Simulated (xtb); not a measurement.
**C2H5FOSi: frequency calculation**

C2H5FOSi, SMILES FC1CO[SiH2]1, computed with GFN1-xTB (xtb 6.7.1).

The geometry was optimised with GFN1-xTB.

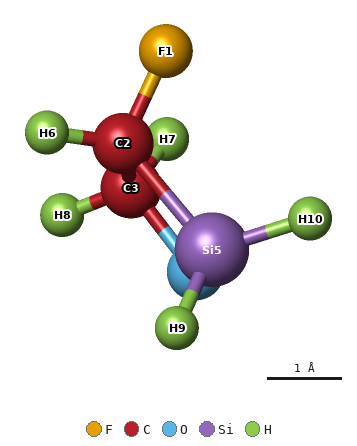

The input geometry (ball-and-stick view, seen at a tilt; atoms are numbered from 1 in the order of the input).

Input (struc.tmol):
```
$coord
     -3.310308841552     -0.599950250046     -1.625353439791  f
     -1.674618599860     -0.115896903223      0.374430334333  c
      0.503819882086     -2.050806379489      0.320875495961  c
      2.654328211911     -0.367249375060     -0.183095564215  o
      1.013044380889      2.275438123923     -0.406782445587  si
     -2.827408227665     -0.241412512421      2.092474840537  h
      0.334764982977     -3.412694202984     -1.219553651788  h
      0.831819645538     -3.023429518573      2.111882327837  h
      1.721483807750      4.129542911100      1.472569082615  h
      0.909922026269      3.309515156580     -2.931777801528  h
$end
```

File detailed.inp:
```
$hess
   step=0.02
$end
```

Machine: 1 thread of Intel Xeon @ 2.50GHz (Skylake/Cascade Lake), 189 GiB of memory available, shared host.

Launched with:
```bash
xtb struc.tmol -I detailed.inp --gfn1 --hess > out.txt
```

The program's output:
```
* xtb version 6.7.1
   ID    Z sym.   atoms
    1    9 f      1
    2    6 c      2, 3
    3    8 o      4
    4   14 si     5
    5    1 h      6-10

           -------------------------------------------------
          |                Calculation Setup                |
           -------------------------------------------------

          program call               : xtb struc.tmol -I detailed.inp --gfn1 --hess
          coordinate file            : struc.tmol
          omp threads                :                     1

########################################################################
[WARNING] Please study the warnings concerning your input carefully
-1- prog_main_parseArguments: The use of '--gfn1' is discouraged, please use '--gfn 1' next time
########################################################################

           -------------------------------------------------
          |                 G F N 1 - x T B                 |
           -------------------------------------------------

      * Hamiltonian:
        H0-scaling (s, p, d)           1.850000    2.250000    2.000000
        zeta-weighting                 0.000000
      * Dispersion:
        s8                             2.400000
        a1                             0.630000
        a2                             5.000000
        s9                             0.000000
      * Repulsion:
        kExp                           1.500000
        rExp                           1.000000
      * Coulomb:
        alpha                          2.000000
        third order                    atomic
        anisotropic                    false
      * Halogen bond correction:
        rad-scale                      1.300000
        damping                        0.440000

          ...................................................
          :                      SETUP                      :
          :.................................................:
          :  # basis functions                  36          :
          :  # atomic orbitals                  35          :
          :  # shells                           21          :
          :  # electrons                        30          :
          :  # halogen bonds                     0          :
          :  max. iterations                   250          :
          :  Hamiltonian                  GFN1-xTB          :
          :  restarted?                      false          :
          :  GBSA solvation                  false          :
          :  PC potential                    false          :
          :  electronic temp.          300.0000000     K    :
          :  accuracy                    1.0000000          :
          :  -> integral cutoff          0.2500000E+02      :
          :  -> integral neglect         0.1000000E-07      :
          :  -> SCF convergence          0.1000000E-05 Eh   :
          :  -> wf. convergence          0.2000000E-04 e    :
          :  Broyden damping             0.4000000          :
          :  net charge                          0          :
          :  unpaired electrons                  0          :
          ...................................................

 iter      E             dE          RMSdq      gap      omega  full diag
   1    -18.7278247 -0.187278E+02  0.719E+00    5.50       0.0  T
   2    -18.7681910 -0.403664E-01  0.427E+00    5.69       1.0  T
   3    -18.7687221 -0.531112E-03  0.760E-01    5.56       1.0  T
   4    -18.7692422 -0.520019E-03  0.113E-01    5.66       1.0  T
   5    -18.7692807 -0.385357E-04  0.370E-02    5.63       1.0  T
   6    -18.7692849 -0.421250E-05  0.104E-02    5.64       3.0  T
   7    -18.7692853 -0.425538E-06  0.316E-03    5.63      10.0  T
   8    -18.7692854 -0.543852E-07  0.522E-04    5.63      60.5  T
   9    -18.7692854 -0.249728E-08  0.459E-05    5.63     688.5  T
  10    -18.7692854 -0.788347E-11  0.124E-05    5.63    2543.5  T

   *** convergence criteria satisfied after 10 iterations ***

         #    Occupation            Energy/Eh            Energy/eV
      -------------------------------------------------------------
         1        2.0000           -0.8263136             -22.4851
       ...           ...                  ...                  ...
         9        2.0000           -0.5543440             -15.0845
        10        2.0000           -0.5284653             -14.3803
        11        2.0000           -0.5166076             -14.0576
        12        2.0000           -0.4961253             -13.5003
        13        2.0000           -0.4702039             -12.7949
        14        2.0000           -0.4624553             -12.5840
        15        2.0000           -0.4284233             -11.6580 (HOMO)
        16                         -0.2213859              -6.0242 (LUMO)
        17                         -0.1801956              -4.9034
        18                         -0.1537453              -4.1836
        19                         -0.1133985              -3.0857
        20                         -0.0996584              -2.7118
       ...                                ...                  ...
        35                          1.5097309              41.0819
      -------------------------------------------------------------
                  HL-Gap            0.2070374 Eh            5.6338 eV
             Fermi-level           -0.3249046 Eh           -8.8411 eV

 SCC (total)                   0 d,  0 h,  0 min,  0.020 sec
 SCC setup                      ...        0 min,  0.000 sec (  0.831%)
 Dispersion                     ...        0 min,  0.000 sec (  0.320%)
 classical contributions        ...        0 min,  0.000 sec (  0.173%)
 integral evaluation            ...        0 min,  0.005 sec ( 24.266%)
 iterations                     ...        0 min,  0.006 sec ( 28.273%)
 molecular gradient             ...        0 min,  0.009 sec ( 44.790%)
 printout                       ...        0 min,  0.000 sec (  1.224%)

         :::::::::::::::::::::::::::::::::::::::::::::::::::::
         ::                     SUMMARY                     ::
         :::::::::::::::::::::::::::::::::::::::::::::::::::::
         :: total energy             -18.658699162264 Eh    ::
         :: gradient norm              0.000039889566 Eh/a0 ::
         :: HOMO-LUMO gap              5.633775141050 eV    ::
         ::.................................................::
         :: SCC energy               -18.769285390207 Eh    ::
         :: -> electrostatic           0.057676761809 Eh    ::
         :: repulsion energy           0.113529414336 Eh    ::
         :: dispersion energy         -0.002943186393 Eh    ::
         :: halogen bond corr.         0.000000000000 Eh    ::
         :: add. restraining           0.000000000000 Eh    ::
         :: total charge               0.000000000000 e     ::
         :::::::::::::::::::::::::::::::::::::::::::::::::::::

           -------------------------------------------------
          |                Numerical Hessian                |
           -------------------------------------------------
step length          :   0.02000
SCC accuracy         :   0.30000
Hessian scale factor :   1.00000
frozen atoms in %    :   0.00000    0
RMS gradient         :   0.00004
estimated CPU  time      0.02 min

writing file <hessian>.

 projected vibrational frequencies (cm⁻¹)
eigval :       -0.00    -0.00    -0.00    -0.00     0.00     0.00
eigval :       93.87   181.19   374.99   480.03   489.70   571.26
eigval :      653.18   696.93   840.58   856.82   865.13   964.18
eigval :     1006.76  1076.27  1128.64  1183.35  1263.37  1286.89
eigval :     1439.99  2235.67  2248.14  2975.90  3024.56  3057.01
           -------------------------------------------------
          |                Property Printout                |
           -------------------------------------------------

    * Orbital Energies and Occupations

         #    Occupation            Energy/Eh            Energy/eV
      -------------------------------------------------------------
         1        2.0000           -0.8263135             -22.4851
       ...           ...                  ...                  ...
         3        2.0000           -0.6680126             -18.1775
         4        2.0000           -0.6520927             -17.7443
         5        2.0000           -0.6054378             -16.4748
         6        2.0000           -0.5926966             -16.1281
         7        2.0000           -0.5829541             -15.8630
         8        2.0000           -0.5632040             -15.3256
         9        2.0000           -0.5543439             -15.0845
        10        2.0000           -0.5284653             -14.3803
        11        2.0000           -0.5166075             -14.0576
        12        2.0000           -0.4961253             -13.5003
        13        2.0000           -0.4702039             -12.7949
        14        2.0000           -0.4624552             -12.5840
        15        2.0000           -0.4284233             -11.6580 (HOMO)
        16                         -0.2213861              -6.0242 (LUMO)
        17                         -0.1801958              -4.9034
        18                         -0.1537454              -4.1836
        19                         -0.1133985              -3.0857
        20                         -0.0996584              -2.7118
        21                         -0.0775742              -2.1109
        22                         -0.0710979              -1.9347
        23                         -0.0660367              -1.7969
        24                         -0.0284835              -0.7751
        25                          0.0057808               0.1573
        26                          0.0225757               0.6143
       ...                                ...                  ...
        35                          1.5097307              41.0819
      -------------------------------------------------------------
                  HL-Gap            0.2070373 Eh            5.6338 eV
             Fermi-level           -0.3249047 Eh           -8.8411 eV

  Mulliken/CM5 charges         n(s)   n(p)   n(d)
     1f    -0.29956 -0.32321   1.834  5.466  0.000
     2c     0.11062  0.10543   1.065  2.824  0.000
     3c     0.18938  0.12298   1.013  2.797  0.000
     4o    -0.44069 -0.49085   1.670  4.771  0.000
     5si    0.41945  0.19713   1.223  1.630  0.728
     6h     0.02263  0.08147   0.977  0.000  0.000
     7h     0.04970  0.11343   0.950  0.000  0.000
     8h     0.03168  0.09382   0.968  0.000  0.000
     9h    -0.04760  0.04359   1.048  0.000  0.000
    10h    -0.03561  0.05618   1.036  0.000  0.000

Wiberg/Mayer (AO) data.
largest (>0.10) Wiberg bond orders for each atom

 ---------------------------------------------------------------------------
     #   Z sym  total        # sym  WBO       # sym  WBO       # sym  WBO
 ---------------------------------------------------------------------------
     1   9 f    0.996 --     2 c    0.877
     2   6 c    3.794 --     3 c    0.976     6 h    0.964     5 si   0.901
                             1 f    0.877
     3   6 c    3.886 --     8 h    0.980     7 h    0.977     2 c    0.976
                             4 o    0.856
     4   8 o    2.272 --     5 si   1.339     3 c    0.856
     5  14 si   4.253 --     4 o    1.339    10 h    0.930     9 h    0.930
                             2 c    0.901
     6   1 h    1.015 --     2 c    0.964
     7   1 h    1.013 --     3 c    0.977
     8   1 h    1.014 --     3 c    0.980
     9   1 h    0.996 --     5 si   0.930
    10   1 h    0.995 --     5 si   0.930
 ---------------------------------------------------------------------------

Topologies differ in total number of bonds
Writing topology from bond orders to xtbtopo.mol

 dipole moment from electron density (au)
     X       Y       Z
   0.0192   0.1194   0.6454  total (Debye):    1.669

           -------------------------------------------------
          |               Frequency Printout                |
Molecule has no symmetry elements
It seems to be the C1 point group
           -------------------------------------------------
 projected vibrational frequencies (cm⁻¹)
eigval :       -0.00    -0.00    -0.00    -0.00     0.00     0.00
eigval :       93.87   181.19   374.99   480.03   489.70   571.26
eigval :      653.18   696.93   840.58   856.82   865.13   964.18
eigval :     1006.76  1076.27  1128.64  1183.35  1263.37  1286.89
eigval :     1439.99  2235.67  2248.14  2975.90  3024.56  3057.01
 reduced masses (amu)
   1: 20.35   2: 18.74   3: 16.70   4: 18.58   5: 15.06   6: 15.72   7: 14.78   8: 12.93
   9: 12.24  10:  7.10  11: 16.21  12:  4.93  13: 13.56  14:  3.42  15: 13.90  16:  3.62
  17:  9.00  18: 12.83  19:  9.64  20: 11.75  21:  4.89  22:  2.18  23:  3.09  24:  4.17
  25:  1.95  26:  1.95  27:  1.77  28:  1.80  29:  1.50  30:  2.07
 IR intensities (km·mol⁻¹)
   1:  1.08   2:  0.05   3:  0.83   4:  0.01   5:  0.29   6:  0.12   7:  8.46   8:  9.98
   9: 13.37  10: 60.37  11: 25.75  12:129.88  13:173.21  14:195.77  15: 69.03  16:314.90
  17: 70.63  18:124.28  19: 15.96  20: 30.96  21: 16.88  22:  9.98  23:  6.78  24:  1.45
  25:  5.05  26:262.33  27:176.36  28: 25.09  29: 25.92  30: 15.43
 Raman intensities (Ä⁴*amu⁻¹)
   1:  0.00   2:  0.00   3:  0.00   4:  0.00   5:  0.00   6:  0.00   7:  0.00   8:  0.00
   9:  0.00  10:  0.00  11:  0.00  12:  0.00  13:  0.00  14:  0.00  15:  0.00  16:  0.00
  17:  0.00  18:  0.00  19:  0.00  20:  0.00  21:  0.00  22:  0.00  23:  0.00  24:  0.00
  25:  0.00  26:  0.00  27:  0.00  28:  0.00  29:  0.00  30:  0.00
 output can be read by thermo (or use thermo option).
 writing <g98.out> molden fake output.
 recommended (thermochemical) frequency scaling factor: 1.0
           -------------------------------------------------
          |             Thermodynamic Functions             |
           -------------------------------------------------

c1  symmetry found (for desy threshold:  0.10E+00) used in thermo

          ...................................................
          :                      SETUP                      :
          :.................................................:
          :  # frequencies                          24      :
          :  # imaginary freq.                       0      :
          :  linear?                             false      :
          :  only rotor calc.                    false      :
          :  symmetry                               c1      :
          :  rotational number                       1      :
          :  scaling factor                  1.0000000      :
          :  rotor cutoff                   50.0000000 cm⁻¹ :
          :  imag. cutoff                  -20.0000000 cm⁻¹ :
          :.................................................:

    mode    ω/cm⁻¹     T·S(HO)/kcal·mol⁻¹    T·S(FR)/kcal·mol⁻¹   T·S(vib)
   ------------------------------------------------------------------------
       1     93.87    -1.06671 ( 92.55%)    -0.86956 (  7.45%)    -1.05202
       2    181.19    -0.69056 ( 99.42%)    -0.67493 (  0.58%)    -0.69047
   ------------------------------------------------------------------------

   temp. (K)  partition function   enthalpy   heat capacity  entropy
                                   cal/mol     cal/K/mol   cal/K/mol   J/K/mol
 298.15  VIB   8.68                 1842.423     14.365     10.424
         ROT  0.106E+06              888.752      2.981     25.981
         INT  0.922E+06             2731.176     17.346     36.405
         TR   0.856E+27             1481.254      4.968     39.456
         TOT                        4212.4297    22.3143    75.8610   317.4026

       T/K    H(0)-H(T)+PV         H(T)/Eh          T*S/Eh         G(T)/Eh
   ------------------------------------------------------------------------
    298.15    0.671293E-02    0.727670E-01    0.360440E-01    0.367230E-01
   ------------------------------------------------------------------------

         :::::::::::::::::::::::::::::::::::::::::::::::::::::
         ::                  THERMODYNAMIC                  ::
         :::::::::::::::::::::::::::::::::::::::::::::::::::::
         :: total free energy         -18.621976151566 Eh   ::
         ::.................................................::
         :: total energy              -18.658699162265 Eh   ::
         :: zero point energy           0.066054108579 Eh   ::
         :: G(RRHO) w/o ZPVE           -0.029331097880 Eh   ::
         :: G(RRHO) contrib.            0.036723010699 Eh   ::
         :::::::::::::::::::::::::::::::::::::::::::::::::::::

           -------------------------------------------------
          | TOTAL ENERGY              -18.658699162265 Eh   |
          | TOTAL ENTHALPY            -18.585932119717 Eh   |
          | TOTAL FREE ENERGY         -18.621976151566 Eh   |
          | GRADIENT NORM               0.000039888207 Eh/α |
          | HOMO-LUMO GAP               5.633770486637 eV   |
           -------------------------------------------------

------------------------------------------------------------------------
------------------------------------------------------------------------
 total:
 *  cpu-time:     0 d,  0 h,  0 min,  1.115 sec
 * ratio c/w:     0.959 speedup
 SCF:
 *  cpu-time:     0 d,  0 h,  0 min,  0.020 sec
 * ratio c/w:     0.993 speedup
 analytical hessian:
 *  cpu-time:     0 d,  0 h,  0 min,  1.079 sec
 * ratio c/w:     0.957 speedup
```

File vibspectrum:
```
$vibrational spectrum
#  mode     symmetry     wave number   IR intensity    selection rules
#                         cm**(-1)      (km*mol⁻¹)        IR
     1                      -0.00         0.00000          -
     2                      -0.00         0.00000          -
     3                      -0.00         0.00000          -
     4                      -0.00         0.00000          -
     5                       0.00         0.00000          -
     6                       0.00         0.00000          -
     7        a             93.87         8.45503         YES
     8        a            181.19         9.97912         YES
     9        a            374.99        13.36790         YES
    10        a            480.03        60.36744         YES
    11        a            489.70        25.75186         YES
    12        a            571.26       129.88124         YES
    13        a            653.18       173.21189         YES
    14        a            696.93       195.76943         YES
    15        a            840.58        69.03376         YES
    16        a            856.82       314.89699         YES
    17        a            865.13        70.62925         YES
    18        a            964.18       124.27681         YES
    19        a           1006.76        15.96318         YES
    20        a           1076.27        30.95803         YES
    21        a           1128.64        16.88283         YES
    22        a           1183.35         9.97700         YES
    23        a           1263.37         6.78313         YES
    24        a           1286.89         1.45349         YES
    25        a           1439.99         5.04546         YES
    26        a           2235.67       262.33493         YES
    27        a           2248.14       176.36391         YES
    28        a           2975.90        25.08734         YES
    29        a           3024.56        25.92181         YES
    30        a           3057.01        15.42824         YES
$end
```

Standard error:
```
normal termination of xtb
```

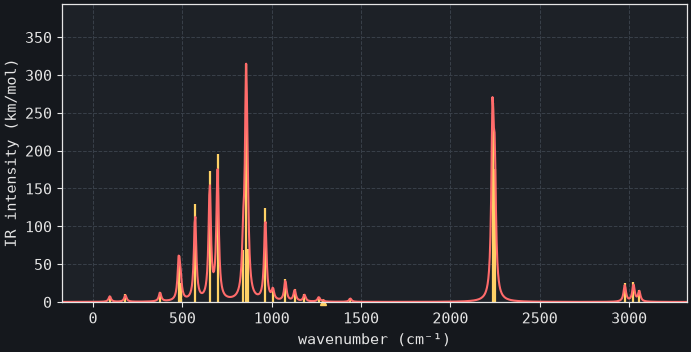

Harmonic infrared spectrum, unscaled: sticks (degenerate modes added up, dark ones marked on the axis) with a Lorentzian envelope of 16 cm⁻¹ full width, scaled to the tallest stick. 24 modes from 94 to 3057 cm⁻¹, none imaginary. The strongest line is at 857 cm⁻¹ (315 km/mol).

Summary:

| quantity | value |
| --- | --- |
| outcome | converged |
| electrons treated | 30 |
| total energy | −18.658699 hartree |
| dispersion energy | −0.002943 hartree |
| basis functions | 36 |
| HOMO | −11.66 eV |
| LUMO | −6.02 eV |
| zero-point energy | 0.066054 hartree |
| dipole moment | 1.67 D |
| wavenumbers, lowest and highest | 94 and 3057 cm⁻¹ |
| wall time | 1.5 s |
| peak memory | 0.071 GiB |

Notes:

Settings chosen away from the usual ones: method = gfn1-xtb; task = frequencies; x = {"hess_step": 0.02}; geo = {"prev": "A"}. These settings are looser than, or depart from, a standard set-up, so the numbers are not reference values for this system.
